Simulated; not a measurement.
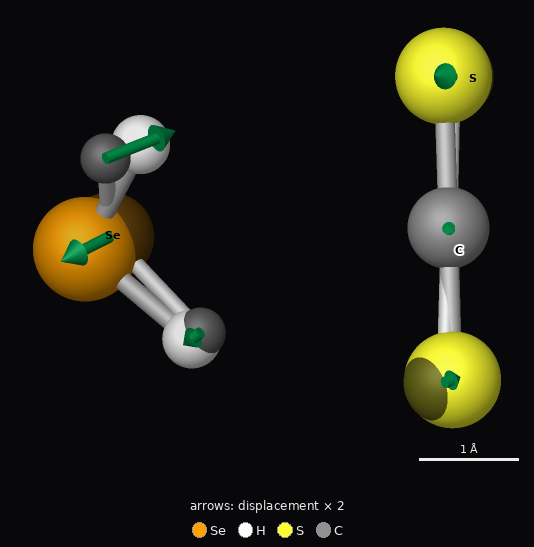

This is a relaxation of CH2S2Se. The starting structure is drawn faded, the final one solid; green arrows show the displacements, magnified 2 times. The two geometries are superimposed by the best rigid fit.

A ball-and-stick model, seen at a tilt.

Level of theory: RKS PBE0-D4/def2-TZVP.

The input:
```yaml
crystal:
  periodic: [false, false, false]
  atoms:
    - {symbol: Se, position_ang: [-0.373022, -0.311342, -2.223466]}
    - {symbol: H, position_ang: [-1.021765, 0.352196, -1.061652]}
    - {symbol: H, position_ang: [0.941448, 0.251858, -1.826268]}
    - {symbol: S, position_ang: [1.351020, -1.097098, 1.547286]}
    - {symbol: C, position_ang: [0.152925, -0.098428, 1.708624]}
    - {symbol: S, position_ang: [-1.050606, 0.902914, 1.855476]}
basis:
  gaussian: {orbitals: def2-TZVP}
hamiltonian: {xc: pbe0, dispersion: d4}
relax: {f_tol: 0.005, max_steps: 200}
```

Command:
```bash
dft run in.yaml --threads 4 --pin off --events-out ev --progress --plain --max-ram 9574MiB
```

Question: Atoms of which element are displaced furthest, and by how much?

Answer: Hydrogen: up to 0.45 Å, against 0.33 Å for selenium.

Question: What did the optimiser do to the structure, and how much energy did it gain?

Answer: H3 moves most after the best rigid fit: 0.45 Å. By element the largest moves are H 0.45 Å, Se 0.33 Å, S 0.18 Å, C 0.05 Å. Some distances before and after: C5–S6 1.572 → 1.549 Å, Se1–H2 1.487 → 1.467 Å, Se1–H3 1.484 → 1.467 Å. After 26 accepted moves (32 points after the start) the energy has fallen by 3.62 kJ/mol. The largest force component goes from 0.92 to 0.0016 eV/Å. The line search rejected the trial steps at points 7, 12, 14, 22, 25, 27 of the run, counted from 0. The forces were under the threshold at step 6 (counted from 0), but the run went on from there. Cost: 32 s on 4 threads of AMD EPYC 9R45 96-Core, on a shared host.

Limits of the set-up: the start holds two separate molecules, 3.0 Å apart at their closest, whose relative position is a soft coordinate.
